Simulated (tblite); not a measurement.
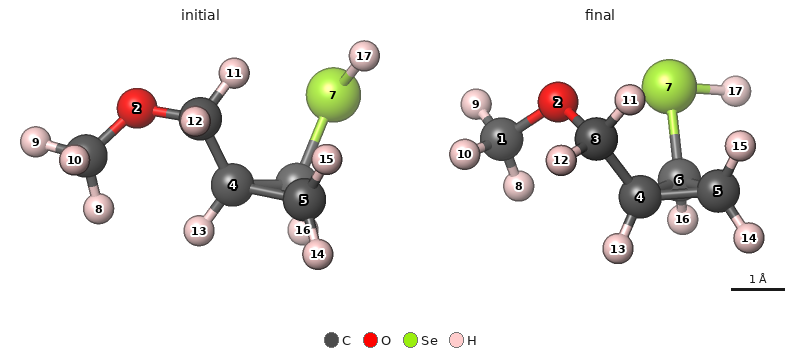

The structure of C₅H₁₀OSe before (left) and after (right) a relaxation, at one scale.

The picture is a ball-and-stick view, seen face on.

The calculation used GFN2-xTB geometry optimisation, gas phase (tblite 0.8.0). 

### Summarise the run.

The atom that moves furthest after the best rigid fit is H17 (2.05 Å). By element the largest moves are H 2.05 Å, Se 1.24 Å, C 0.85 Å, O 0.52 Å. Among the contacts that change: O2–Se7 4.024 → 2.711 Å, O2–C3 1.343 → 1.410 Å, Se7–H17 1.530 → 1.464 Å, C3–C4 1.479 → 1.521 Å. Bond angles that change, for instance: C6–Se7–H17 109.7° → 92.9°, Se7–C6–H16 117.8° → 111.9°, C6–C4–H13 111.3° → 117.0°. Among other motions, torsion angles change about C6–Se7 by about 85°, C3–C4 by about 65°. After 189 geometry steps the energy has fallen by 0.807 eV. Cost: 1.1 s on 1 thread of AMD EPYC 9R14 (shared host).
